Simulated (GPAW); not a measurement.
# Eigenchannels: CO in line between two Ru chains

The transmission of CO in line between two Ru chains is taken apart here into eigenchannels, independent ways through the junction (PBE in GPAW, DZP basis). They are numbered by size at each energy, so that one number can stand for different waves at different energies. The atoms stand where they were built, without relaxation. Both spins are treated alike.

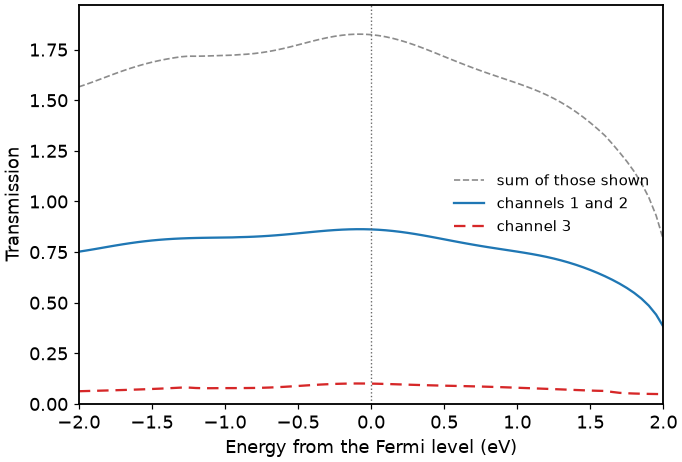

At the Fermi level channel 1, channel 2 and channel 3 pass 0.86, 0.86 and 0.10 of an electron wave for each spin. The leads are straight, evenly spaced chains, which a free chain of such atoms needn't be.

Values given without a source come from calculations.

Cost of the run (GPAW, transmission, PBE, LCAO, Ru14CO, 16 atoms, k-mesh 1×1×3, basis dzp, transverse mesh 1×1): 3.7 min of wall time on 1 thread of AMD EPYC 9R45 (Zen 5), shared host.
